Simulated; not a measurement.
# Structure of PbO

PbO in the tetragonal space group P4mm, with a = 3.164 Å and c = 3.398 Å. The picture shows the structure after relaxing cell and atoms with LDA.

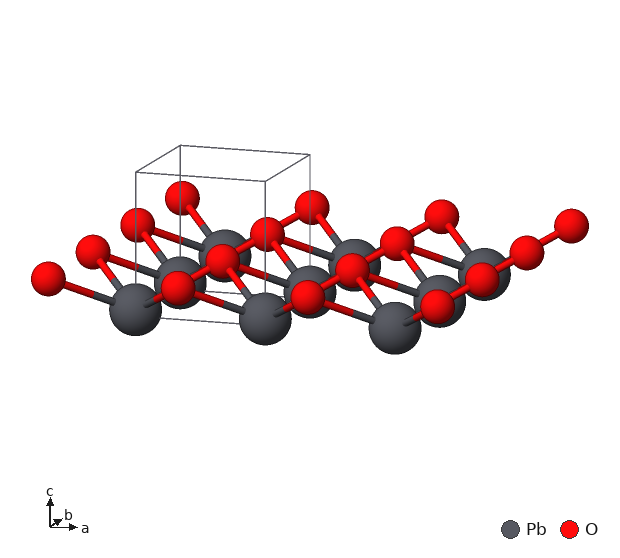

Thin lines mark the conventional cell. Atoms beyond the cell are drawn where they complete the neighbours of those inside.

## Exercises

1. How many O atoms surround each Pb, and how far away?
2. And seen from O: to which atoms is it bound?
3. Which formula do these two numbers give?

## Answers

1. Four O, 2.42 Å away.
2. To four Pb.
3. Each Pb has 4 bonds to O and each O has 4 to Pb, so there is 4/4 = 1 O for each Pb: PbO.

The structure was constructed for the calculation and doesn't come from an experiment.

Cost of the run (cell relaxation, LDA, PbO, 2 atoms, k-mesh 12×12×12, cutoff 420 eV): 28 s of wall time on 4 threads of Arm Neoverse V2, shared host.
